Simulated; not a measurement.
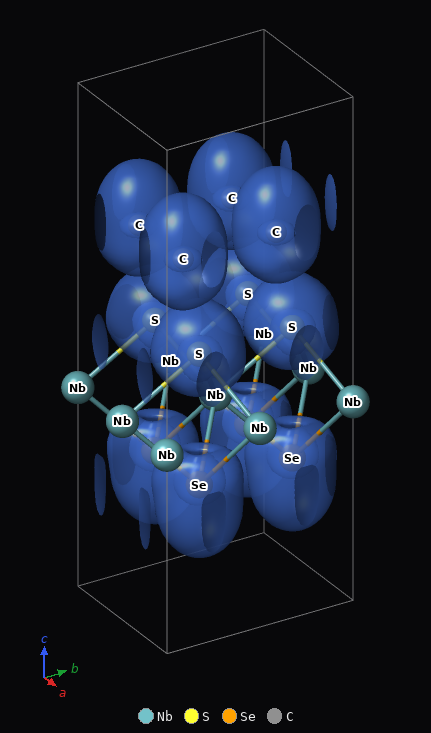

*NbCSeS (slab). Isosurface of the ELF at 0.7 (blue), seen slightly off an axis. Core shells and regions of very low density are left out. Sticks mark near contacts.*

Spin-polarised.

These are results of DFT PBE+D3(BJ), scalar-relativistic, plane waves, PAW, not measurements.

In a PAW calculation such maps are meaningful between the atoms, not at the nuclei.

```
CELL_PARAMETERS angstrom
3.37737 0.00000 0.00000
-1.68868 2.92489 0.00000
0.00000 0.00000 20.24271
ATOMIC_POSITIONS crystal
Nb 0.00000 0.00000 0.28331
S 0.33333 0.66667 0.35779
Se 0.33333 0.66667 0.19760
C 0.66667 0.33333 0.49957
```

Q: Identify the bonds, lone pairs and shells in this picture.

A: At this value the surface marks out one region wrapped around C (its valence shell), one region wrapped around S (its valence shell) and one region wrapped around Se (its valence shell), counted in one cell of 4 atoms. Counts are for one cell; the picture repeats the cell along the surface. Along the contacts the grid gives the following. Nb–S (2.46 Å): the ELF peaks at about 0.85 in the valence shell of S, 0.8 Å from its nucleus, and is about 0.40 at the midpoint. Nb–Se (2.61 Å): the ELF is about 0.50 at the midpoint.

Q: Does the calculation make it a metal, or give it a gap?

A: It is metallic or semimetallic at this level of theory: no gap opens.

Time and hardware: the PBE+D3(BJ) single point behind this (4 atoms in its input) needed 17 s (wall time) on one thread of Intel Xeon Platinum 8488C (Sapphire Rapids), with a peak memory of 0.55 GiB. The command was `dft run input.yaml --threads 1 --pin off --max-ram 3072MiB --backend cpu --events-out ev --progress --plain --runs-dir out`. The host was shared, and the program was a development build.
